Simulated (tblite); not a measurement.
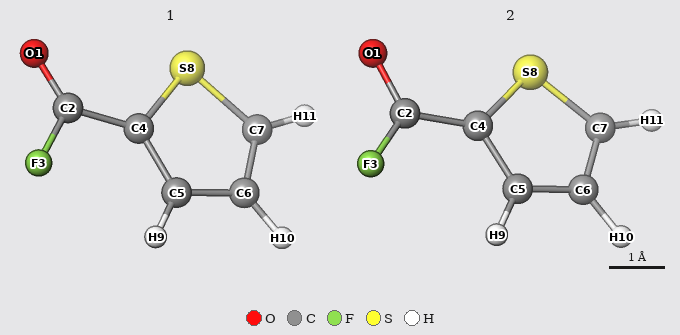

Two geometries of C₅H₃FOS, drawn at one scale. One is the start of a relaxation, the other its converged end. Style: ball-and-stick. Shown at a tilt.

Method: GFN2-xTB geometry optimisation, gas phase in tblite 0.8.0. 

> Which of the two is the end point?

Structure 1 is the relaxed one. The atom that moves furthest after the best rigid fit is F3 (0.17 Å). By element the largest moves are F 0.17 Å, H 0.16 Å, C 0.14 Å, S 0.09 Å, O 0.03 Å. Some distances before and after: O1–C2 1.268 → 1.185 Å, C7–S8 1.644 → 1.708 Å, C5–C6 1.349 → 1.400 Å, C2–C4 1.477 → 1.439 Å. Among the angles between lasting bonds that change: F3–C2–C4 122.7° → 110.8°, O1–C2–C4 118.5° → 130.1°, C2–C4–S8 131.1° → 119.7°. The energy falls by 0.892 eV in 26 geometry steps.
